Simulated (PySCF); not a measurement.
# NMR shielding calculation, with input and output: C₇H₁₃Cl₃

C₇H₁₃Cl₃, computed with GIAO PBE0/pcSseg-1 NMR shielding, non-relativistic, gas phase (PySCF 2.14.0).

The geometry comes from this level: GFN2-xTB. Figures and captions count atoms from 1; the log counts them from 0 in places.

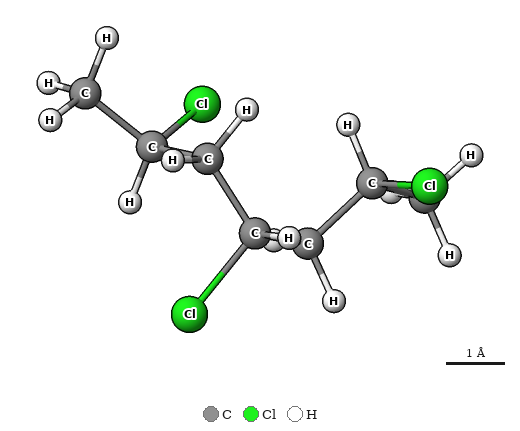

*The structure (ball-and-stick view, seen at a tilt).*

Bond lengths as drawn: C–C 1.52 to 1.53 Å, C–Cl 1.80 Å and C–H 1.09 Å.

Input
```
{"job": {"xc": "PBE0", "basis": "pcSseg-1", "kind": "nmr", "pop": true}, "charge": 0, "multiplicity": 1}
C     -3.279407     0.578496    -0.151709
C     -1.835076     0.308266    -0.536693
Cl    -0.974689     1.887700    -0.596675
C     -1.147860    -0.634362     0.448754
C      0.045083    -1.405996    -0.110725
Cl    -0.532158    -2.450382    -1.455689
C      1.207003    -0.569052    -0.635506
C      1.895717     0.266855     0.437843
C      3.071572     1.043285    -0.126106
Cl     2.488160    -0.810307     1.750894
H     -3.849849    -0.346540    -0.200500
H     -3.727870     1.296973    -0.833554
H     -3.337013     0.976097     0.859225
H     -1.781246    -0.097359    -1.549876
H     -0.826760    -0.080451     1.332598
H     -1.889143    -1.368078     0.774632
H      0.408817    -2.096389     0.655059
H      0.853358     0.107071    -1.415125
H      1.941123    -1.244469    -1.080803
H      1.189076     0.948905     0.913609
H      3.790746     0.370055    -0.586870
H      2.713474     1.744688    -0.876454
H      3.572189     1.601980     0.660659
```

The first line tells a small driver script what to run in PySCF; the rest is the geometry in Å.

Hardware: 1 CPU thread, shared host.

Launch command:
```bash
OMP_NUM_THREADS=1 python <driver script> task.json out
```

Output
```
coarse grid: 20536 points
cycle   1  E = -1654.1986206040  dE =  9.569e-01  |g| = 4.599e-01  |ddm| = 4.184e+00
cycle   2  E = -1654.1970492218  dE =  1.571e-03  |g| = 5.008e-01  |ddm| = 9.321e-01
cycle   3  E = -1654.2539992214  dE = -5.695e-02  |g| = 6.911e-02  |ddm| = 4.829e-01
cycle   4  E = -1654.2549212786  dE = -9.221e-04  |g| = 3.440e-02  |ddm| = 1.026e-01
cycle   5  E = -1654.2552143041  dE = -2.930e-04  |g| = 5.935e-03  |ddm| = 4.270e-02
cycle   6  E = -1654.2552228999  dE = -8.596e-06  |g| = 1.531e-03  |ddm| = 8.917e-03
final grid: 183536 points
cycle   7  E = -1654.3144229524  dE = -8.057e-05  |g| = 1.037e-02  |ddm| = 4.255e-02
cycle   8  E = -1654.3144118859  dE =  1.107e-05  |g| = 1.189e-02  |ddm| = 1.951e-02
cycle   9  E = -1654.3144476242  dE = -3.574e-05  |g| = 1.868e-03  |ddm| = 1.251e-02
cycle  10  E = -1654.3144483611  dE = -7.369e-07  |g| = 3.670e-04  |ddm| = 2.480e-03
cycle  11  E = -1654.3144483919  dE = -3.081e-08  |g| = 7.512e-05  |ddm| = 3.250e-04
cycle  12  E = -1654.3144483931  dE = -1.211e-09  |g| = 2.347e-05  |ddm| = 9.767e-05
cycle  13  E = -1654.3144483933  dE = -1.228e-10  |g| = 7.350e-06  |ddm| = 2.934e-05
```

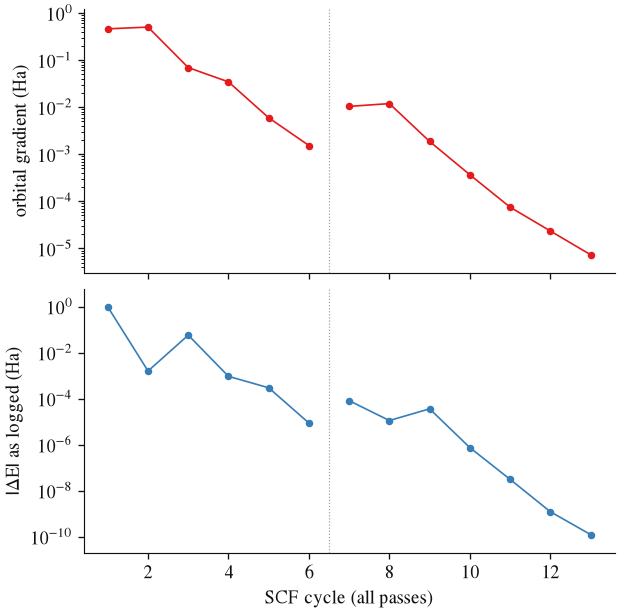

*Convergence of the self-consistent field: orbital gradient and size of the energy change against the SCF cycle. The dotted line marks the change from a coarse to the final integration grid.*

The first 6 cycles use a coarse grid, the final grid takes over at cycle 7, and the field converges after 13 cycles in all.

```
converged SCF energy = -1654.3144483933

GIAO shielding tensors (ppm)
atom      isotropic    diamagn.    paramagn.     s11        s22        s33       span
  0 C      157.127     245.232     -88.105    129.914    156.044    185.422     55.507
  1 C      129.413     246.913    -117.499     97.840    125.148    165.252     67.412
  2 Cl     755.705    1149.395    -393.690    580.353    650.860   1035.902    455.549
  3 C      139.828     248.096    -108.268    129.830    132.463    157.191     27.361
  4 C      122.672     244.654    -121.982     92.620    118.482    156.913     64.292
  5 Cl     790.781    1147.704    -356.923    538.055    766.466   1067.823    529.767
  6 C      137.670     248.968    -111.299    114.638    129.256    169.115     54.477
  7 C      125.844     244.993    -119.149     93.819    122.861    160.851     67.032
  8 C      159.171     244.991     -85.820    138.737    152.167    186.610     47.873
  9 Cl     800.168    1147.476    -347.308    668.133    677.110   1055.260    387.127
 10 H       30.463      27.896       2.567     25.193     28.155     38.042     12.849
 11 H       30.009      27.905       2.104     25.143     27.781     37.102     11.960
 12 H       30.092      28.600       1.493     26.523     28.246     35.509      8.986
 13 H       27.202      30.959      -3.758     23.122     26.796     31.687      8.565
 14 H       29.417      31.274      -1.856     26.382     30.077     31.793      5.411
 15 H       29.782      32.190      -2.408     24.258     30.297     34.791     10.533
 16 H       27.019      30.411      -3.392     21.720     26.876     32.460     10.740
 17 H       29.004      32.050      -3.046     26.381     28.830     31.801      5.420
 18 H       29.881      32.084      -2.203     24.699     31.547     33.396      8.697
 19 H       27.467      30.826      -3.359     23.221     25.445     33.733     10.512
 20 H       30.325      28.655       1.670     26.833     28.160     35.982      9.149
 21 H       30.298      28.786       1.511     24.849     29.145     36.899     12.050
 22 H       29.987      27.861       2.126     25.416     27.375     37.168     11.752
```

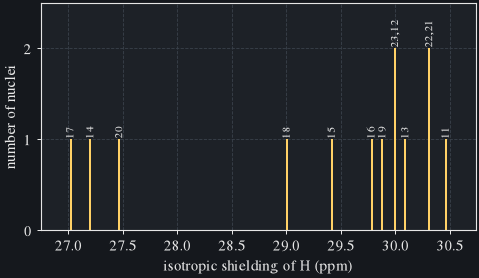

*Isotropic shieldings of the hydrogen nuclei in this fixed geometry, labelled by atom number; shielding grows to the right, so chemical shift grows to the left.*

The least shielded is H17 (27.0 ppm), the most shielded H11 (30.5 ppm).

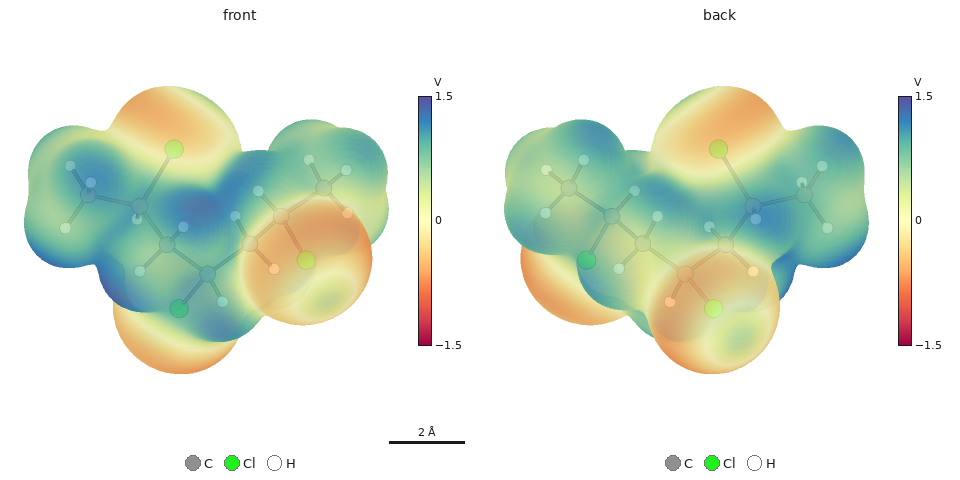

*The molecular electrostatic potential painted on the density surface at 0.004 e/bohr³, seen face on and from behind; red is negative and blue positive.*

Its dipole moment is 1.40 D.

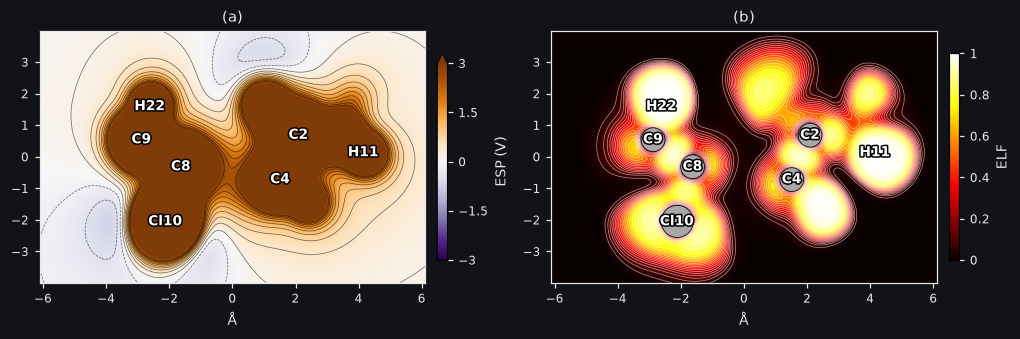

*(a) electrostatic potential; (b) electron localisation function on the plane of atoms C9, C8 and Cl10. Grey discs, where drawn, cover atomic cores.*

Atoms in the plane: C, Cl and H. C–C (1.52 Å): the ELF peaks at about 0.95 between the atoms (a covalent bond).

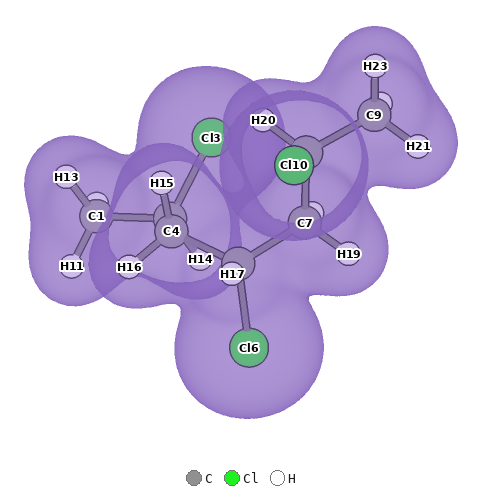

*Isosurface of the total electron density at 0.1 e/Å³ (purple), seen at a tilt.*

At this value the surface is in one piece. On the grid the lowest density along these lines, outside the cores, is 1.7 e/Å³ (C–C, 1.52 Å), 1.2 e/Å³ (C–Cl, 1.80 Å) and 1.9 e/Å³ (C–H, 1.09 Å).

Key numbers

```json
{"quantity": "outcome", "value": "converged"}
{"quantity": "total energy", "value": "−1654.314448 hartree"}
{"quantity": "HOMO", "value": "−8.24 eV"}
{"quantity": "LUMO", "value": "0.65 eV"}
{"quantity": "dipole moment", "value": "1.40 D"}
{"quantity": "isotropic shielding, C", "value": "122.7 to 159.2 ppm"}
{"quantity": "isotropic shielding, Cl", "value": "755.7 to 800.2 ppm"}
{"quantity": "isotropic shielding, H", "value": "27.0 to 30.5 ppm"}
{"quantity": "wall time", "value": "79 s"}
{"quantity": "peak memory", "value": "1.5 GiB"}
```

Hardware used: one thread of Arm Neoverse V2. The machine was shared with other jobs.
